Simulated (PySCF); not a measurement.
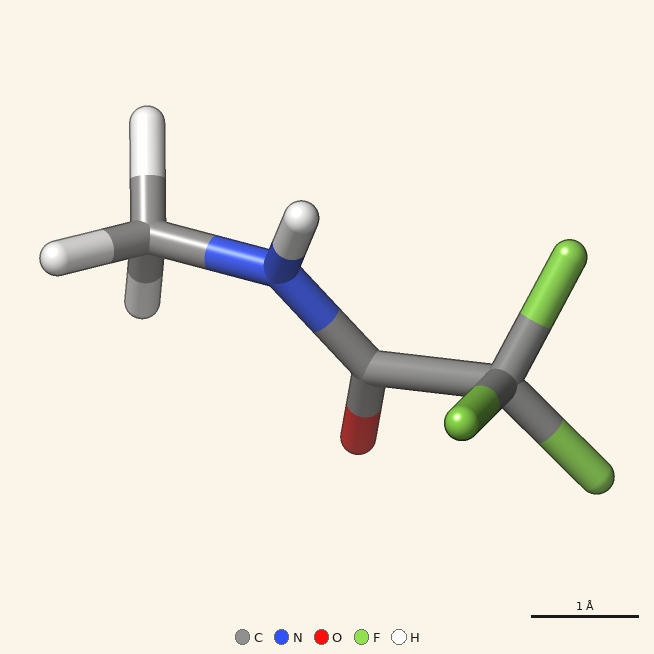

The picture shows a molecular structure as a stick model. Every bond is drawn as one stick, whatever its order.

The computed structure is the end point of a GFN2-xTB optimisation. No frequency run is at hand to confirm it as a minimum.

What does the picture show?

The molecule is C₃H₄F₃NO. As SMILES it reads `CNC(=O)C(F)(F)F`. It has no ring. Among its groups: amide, C–F bond. Coordination: 2 C tetrahedral; 1 N trigonal planar; 1 C trigonal planar.

The parts below concern this one geometry. Atoms keep their numbers from picture to picture.

**Shape**

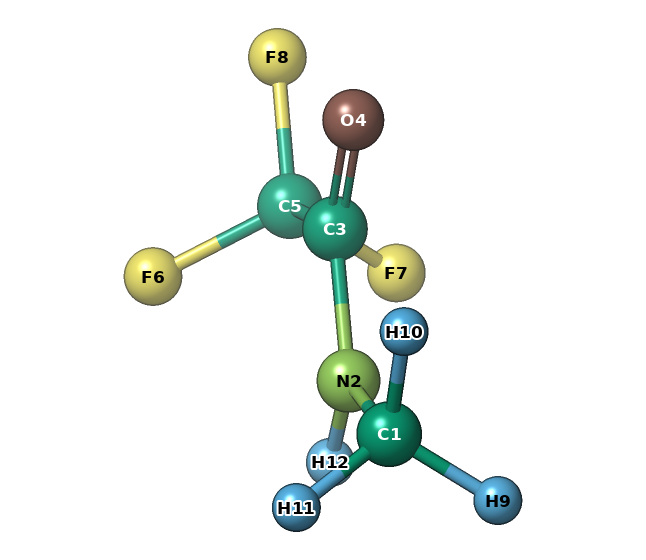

C5 lies behind C3. The molecule seen a little off the C3–C5 bond, C3 in front. Depth is shown by fading: the farther an atom, the more it takes the colour of the background. No frequency run is at hand to confirm it as a minimum.

**What is the torsion angle O4–C3–C5–F6? The sign is positive where the front bond must turn clockwise to cover the back bond.**

−120°, anticlinal.

**Electronic properties**

No frequency run is at hand to confirm it as a minimum. Properties computed with PBE0/pcSseg-1, gas phase (PySCF 2.14.0).

**Give the dipole moment at this level.**

4.13 D.

**What is the LUMO energy (Kohn–Sham orbital)?**

−0.25 eV.

**What is the HOMO energy (Kohn–Sham orbital)?**

−8.17 eV.

**NMR shielding**

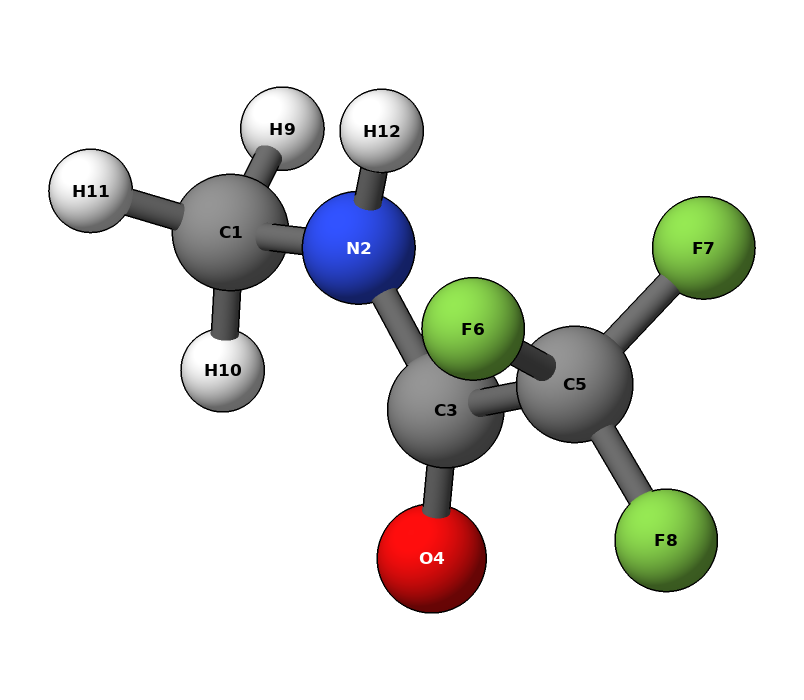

No frequency run is at hand to confirm it as a minimum. Method: GIAO PBE0/pcSseg-1 NMR shielding, non-relativistic, gas phase (PySCF 2.14.0). Principal shieldings σ11 ≤ σ22 ≤ σ33, span Ω = σ33 − σ11, skew κ = 3(σiso − σ22)/Ω.

Give the shielding tensors of the O atoms.

```csv
atom,σ11,σ22,σ33,σiso,Ω,κ
O4,−349.7,−186.0,376.4,−53.1,726.2,0.55
```

Shieldings and span in ppm.

**Charges**

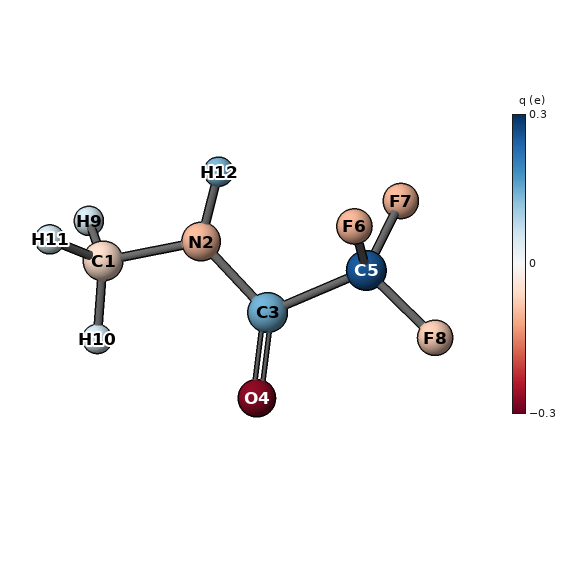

Atoms are coloured by their Hirshfeld charges. No frequency run is at hand to confirm it as a minimum. Level of theory: PBE0/pcSseg-1, gas phase (PySCF 2.14.0).

List the Hirshfeld charges.

| atom | value (e) |
| --- | --- |
| C1 | −0.05 |
| N2 | −0.10 |
| C3 | 0.15 |
| O4 | −0.27 |
| C5 | 0.25 |
| F6 | −0.10 |
| F7 | −0.10 |
| F8 | −0.08 |
| H9 | 0.05 |
| H10 | 0.06 |
| H11 | 0.05 |
| H12 | 0.14 |

Timing: the PBE0/pcSseg-1 NMR shielding run behind this (12 atoms in its input) took 17 s of wall time on one thread (processor not recorded).
